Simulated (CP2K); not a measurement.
**IPEA1-xTB run of C3H7FGe (SMILES FC1C[CH]1[GeH3])**

What is the energy difference between two shapes of C3H7FGe at IPEA1-xTB? 

Program for the calculation: CP2K 2026.2.

2 further runs of the same task are left out: 1 that didn't finish, 1 set aside as unsound or not needed.

**1. The structure to begin with**

C3H7FGe: 12 atoms, total charge 0, spin state singlet. SMILES: `FC1C[CH]1[GeH3]`. The shape comes from a force field and isn't a relaxed structure.

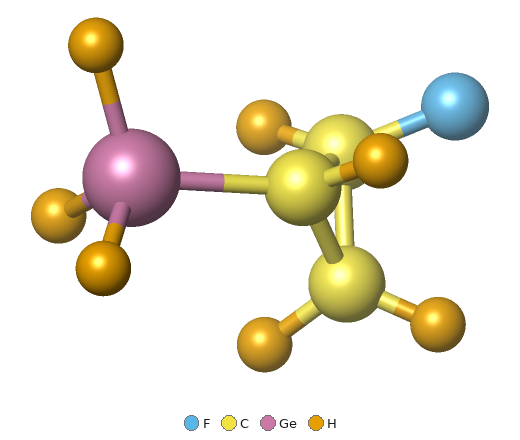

The structure, seen from a chosen angle (fluorine blue, carbon yellow, germanium pink, hydrogen amber).

**2. Energy and forces at IPEA1-xTB**

The input, molecule.inp:

```
&GLOBAL
 PROJECT_NAME molecule
 RUN_TYPE ENERGY_FORCE
 PRINT_LEVEL MEDIUM
&END GLOBAL
&FORCE_EVAL
 METHOD Quickstep
 &DFT
  &QS
   METHOD XTB
   EPS_DEFAULT 1.0E-10
   &XTB
    GFN_TYPE TBLITE
    &TBLITE
     METHOD IPEA1
    &END TBLITE
    CHECK_ATOMIC_CHARGES F
   &END XTB
  &END QS
  &POISSON
   PERIODIC NONE
   POISSON_SOLVER ANALYTIC
  &END POISSON
  &SCF
   SCF_GUESS ATOMIC
   EPS_SCF 1.0E-07
   MAX_SCF 150
   ADDED_MOS 4
   &DIAGONALIZATION
    ALGORITHM STANDARD
   &END DIAGONALIZATION
   &MIXING
    METHOD DIRECT_P_MIXING
    ALPHA 0.4
   &END MIXING
   &SMEAR ON
    METHOD FERMI_DIRAC
    ELECTRONIC_TEMPERATURE [K] 300
   &END SMEAR
  &END SCF
  &PRINT
   &MOMENTS
    PERIODIC F
    REFERENCE COM
    MAX_MOMENT 1
   &END MOMENTS
   &MO ON
    ENERGIES T
    OCCUPATION_NUMBERS T
    NDIGITS 6
    &EACH
     QS_SCF 0
    &END EACH
    ADD_LAST NUMERIC
   &END MO
   &HIRSHFELD OFF
   &END HIRSHFELD
  &END PRINT
 &END DFT
 &SUBSYS
  &CELL
   ABC 13.9 13 14.2
   PERIODIC NONE
  &END CELL
  &COORD
   F     -1.926500     0.622000     1.525500
   C     -0.702600     0.612200     0.981100
   C     -0.067300    -0.738300     1.141400
   C     -0.499100    -0.311600    -0.208300
   Ge     0.808100     0.193500    -1.501900
   H     -0.027700     1.514300     1.031800
   H     -0.630500    -1.489600     1.688600
   H      1.106600    -0.670100     1.272200
   H     -1.504600    -0.811900    -0.481500
   H      1.332100    -1.059800    -2.192500
   H      1.970000     0.891700    -0.722800
   H      0.218600     1.192500    -2.499700
  &END COORD
  &TOPOLOGY
   &CENTER_COORDINATES
   &END CENTER_COORDINATES
  &END TOPOLOGY
 &END SUBSYS
 &PRINT
  &FORCES ON
  &END FORCES
 &END PRINT
&END FORCE_EVAL
```

Command:

```console
$ OMP_NUM_THREADS=1 cp2k.psmp -i molecule.inp > molecule.out 2>&1
```

Log:

```text
CP2K| version string:                                       CP2K version 2026.2
[...]
 GLOBAL| Method name                                                        CP2K
[...]
 GLOBAL| Run type                                                   ENERGY_FORCE
[...]
                             - Atoms:                                         12
[...]
                             - Spherical basis functions:                     43
[...]
 Number of electrons:                                                         30
[...]
  *** SCF run converged in    14 steps ***
[...]
  Fermi energy:                                                -0.28624156903935
[...]
 TB_DIPOLE| Moment [Debye]          0.23662974      -0.54041546       1.44929774
 TB_DIPOLE| Derivative [a.u.]       0.00000000       0.00000000       0.00000000
[...]
 ENERGY| Total FORCE_EVAL ( QS ) energy [hartree]            -18.765221196729474
 FORCES| Atomic forces [hartree/bohr]
 FORCES|   Atom     x               y               z               |f|
 FORCES|      1 -9.72353367E-03  2.19137900E-02  1.58092978E-03   2.40262490E-02
 FORCES|      2  3.94510574E-02 -3.03390628E-03 -3.68687500E-03   3.97389427E-02
 FORCES|      3  7.70583546E-02  5.46643431E-03  2.70469246E-02   8.18499117E-02
 FORCES|      4 -8.01203326E-02 -1.94635170E-02 -1.78834261E-02   8.43677255E-02
 FORCES|      5  2.55719402E-02  1.34871500E-02 -1.42098198E-02   3.22140702E-02
 FORCES|      6 -3.28015711E-02 -1.73186081E-02  1.11641304E-02   3.87364823E-02
 FORCES|      7  1.05998667E-02  3.79023688E-03 -1.58275375E-03   1.13678573E-02
 FORCES|      8 -5.53577538E-02 -1.29427290E-02  6.20323360E-03   5.71880691E-02
 FORCES|      9  3.47362212E-02  1.71504815E-02 -1.64811777E-03   3.87744809E-02
 FORCES|     10 -8.04066743E-04  1.74645892E-02  3.47823157E-03   1.78257256E-02
 FORCES|     11 -2.05244578E-02 -1.38609353E-02 -1.92523992E-02   3.13693126E-02
 FORCES|     12  1.19142756E-02 -1.26529861E-02  8.78994169E-03   1.94759106E-02
 FORCES| Sum     1.47451495E-16 -2.77555756E-17 -2.48065457E-16
[...]
```

Wall time 0.95 s (1 thread of Intel Xeon 6975P-C (Granite Rapids), shared host); peak memory 0.19 GiB.

**3. The distorted shape, same level**

The input, mol.inp:

```
&GLOBAL
 PROJECT_NAME mol
 RUN_TYPE ENERGY_FORCE
 PRINT_LEVEL MEDIUM
&END GLOBAL
&FORCE_EVAL
 METHOD QS
 &DFT
  CHARGE 0
  MULTIPLICITY 1
  # Quickstep
  &QS
   METHOD XTB
   EPS_DEFAULT 1.0E-10
   &XTB
    GFN_TYPE TBLITE
    &TBLITE
     METHOD IPEA1
    &END TBLITE
    CHECK_ATOMIC_CHARGES F
   &END XTB
  &END QS
  # isolated system
  &POISSON
   PERIODIC NONE
   POISSON_SOLVER ANALYTIC
  &END POISSON
  # SCF settings
  &SCF
   SCF_GUESS ATOMIC
   EPS_SCF 1.0E-07
   MAX_SCF 150
   ADDED_MOS 4
   &DIAGONALIZATION
    ALGORITHM STANDARD
   &END DIAGONALIZATION
   &MIXING
    METHOD DIRECT_P_MIXING
    ALPHA 0.4
   &END MIXING
   &SMEAR ON
    METHOD FERMI_DIRAC
    ELECTRONIC_TEMPERATURE [K] 300
   &END SMEAR
  &END SCF
  &PRINT
   &MOMENTS
    PERIODIC F
    REFERENCE COM
    MAX_MOMENT 1
   &END MOMENTS
   &MO ON
    ENERGIES T
    OCCUPATION_NUMBERS T
    NDIGITS 6
    &EACH
     QS_SCF 0
    &END EACH
    ADD_LAST NUMERIC
   &END MO
   &HIRSHFELD OFF
   &END HIRSHFELD
  &END PRINT
 &END DFT
 &SUBSYS
  # vacuum box
  &CELL
   ABC [angstrom] 13.9 13 14.3
   PERIODIC NONE
  &END CELL
  &COORD
   F     -1.978163     0.568675     1.555436
   C     -0.627475     0.538481     1.054522
   C     -0.010684    -0.570644     1.003413
   C     -0.536187    -0.435715    -0.118588
   Ge     0.827542     0.063747    -1.592427
   H     -0.058778     1.477030     0.801250
   H     -0.767255    -1.495479     1.774311
   H      1.202514    -0.770443     1.362562
   H     -1.548291    -0.833323    -0.524678
   H      1.499126    -1.067139    -2.130752
   H      1.890818     0.842106    -0.658375
   H      0.175154     1.002890    -2.507116
  &END COORD
  &TOPOLOGY
   &CENTER_COORDINATES
   &END CENTER_COORDINATES
  &END TOPOLOGY
 &END SUBSYS
 # extra output
 &PRINT
  &FORCES ON
  &END FORCES
 &END PRINT
&END FORCE_EVAL
```

Command:

```console
$ OMP_NUM_THREADS=1 cp2k.psmp mol.inp > mol.out
```

Log:

```text
CP2K| version string:                                       CP2K version 2026.2
[...]
 GLOBAL| Method name                                                        CP2K
[...]
 GLOBAL| Run type                                                   ENERGY_FORCE
[...]
                             - Atoms:                                         12
[...]
                             - Spherical basis functions:                     43
[...]
 Number of electrons:                                                         30
[...]
  *** SCF run converged in    14 steps ***
[...]
  Fermi energy:                                                -0.28633890360402
[...]
 TB_DIPOLE| Moment [Debye]          0.75911460      -0.41515031       0.92906016
 TB_DIPOLE| Derivative [a.u.]       0.00000000       0.00000000       0.00000000
[...]
 ENERGY| Total FORCE_EVAL ( QS ) energy [hartree]            -18.557457661805994
 FORCES| Atomic forces [hartree/bohr]
 FORCES|   Atom     x               y               z               |f|
 FORCES|      1  4.88947232E-02  1.67291581E-02 -5.68258266E-03   5.19889453E-02
 FORCES|      2 -1.29782589E-01  2.49017944E-01 -2.78888405E-02   2.82190086E-01
 FORCES|      3  2.35744701E-01 -3.87279335E-01  3.98862716E-01   6.03864483E-01
 FORCES|      4 -1.34345642E-01  4.10723495E-02 -3.50883163E-01   3.77961220E-01
 FORCES|      5 -1.40141919E-02  4.48203368E-02  7.75463450E-02   9.06570229E-02
 FORCES|      6 -3.45929709E-02 -5.10299658E-03  2.73764646E-02   4.44092898E-02
 FORCES|      7  7.06316364E-02  6.30074221E-02 -4.74165968E-02   1.05863577E-01
 FORCES|      8 -8.06191834E-02  1.34920699E-02 -2.80090324E-02   8.64059869E-02
 FORCES|      9  4.01118069E-02  4.23137379E-03  2.32842055E-02   4.65726938E-02
 FORCES|     10  1.89981330E-02 -2.94304592E-02 -1.98980122E-02   4.02866216E-02
 FORCES|     11 -2.39190511E-02 -1.75072207E-02 -3.20576999E-02   4.36614235E-02
 FORCES|     12  2.89262856E-03  6.94935700E-03 -1.52338030E-02   1.69920457E-02
 FORCES| Sum    -2.84060969E-16  1.35308431E-16  2.32452946E-16
[...]
```

It took 0.97 s on 1 thread of Intel Xeon 6975P-C (Granite Rapids), shared host; peak memory 0.19 GiB.

**4. Results**

At IPEA1-xTB:

```
                                                  quantity         value
                                 first shape: total energy  -18.76522 Eh
    first shape: dipole moment (from atomic charges alone)        1.56 D
                                  first shape: HOMO energy     -12.48 eV
                                  first shape: LUMO energy      -6.89 eV
                                first shape: HOMO–LUMO gap       5.59 eV
                     first shape: largest force on an atom    4.338 eV/Å
                             distorted shape: total energy  -18.55746 Eh
distorted shape: dipole moment (from atomic charges alone)        1.27 D
                              distorted shape: HOMO energy     -12.08 eV
                              distorted shape: LUMO energy      -6.90 eV
                            distorted shape: HOMO–LUMO gap       5.19 eV
                 distorted shape: largest force on an atom   31.052 eV/Å
                    energy change with the atoms displaced      5.654 eV
```

With the atoms displaced the energy rises by 5.65 eV (130 kcal/mol). The first shape isn't relaxed at this level, so the change isn't measured from a minimum. The largest force (first shape) is 4.34 eV/Å: the shape isn't a stationary point for this species at this level. The dipole (first shape) comes from point charges on the atoms alone, without atomic dipoles, so it is partial. The dipole (distorted shape) comes from point charges on the atoms alone, without atomic dipoles, so it is partial.
